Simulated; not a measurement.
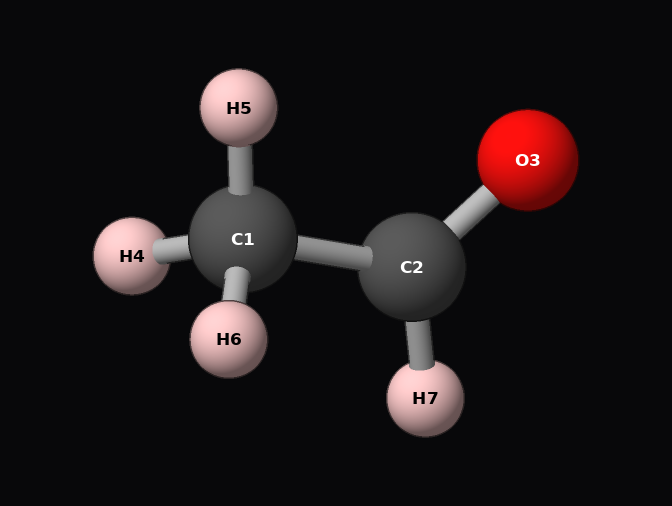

The questions are on Mulliken charges. The computed structure is the end point of a PBE0-D4/def2-TZVP optimisation. No frequency run is at hand to confirm it as a minimum. Method: RKS PBE0-D4/def2-TZVP.

List the Mulliken charges.

```tsv
atom	value (e)
C1	−0.30
C2	0.10
O3	−0.27
H4	0.13
H5	0.13
H6	0.13
H7	0.06
```

Mulliken values depend strongly on the basis set and can even reverse the polarity of a bond.

Time and hardware: the PBE0-D4/def2-TZVP relaxation behind this (7 atoms in its input) needed 4 s (wall time) on 2 threads of Intel Xeon Platinum 8559C. The host was shared, so the time is rough. The program was a development build.
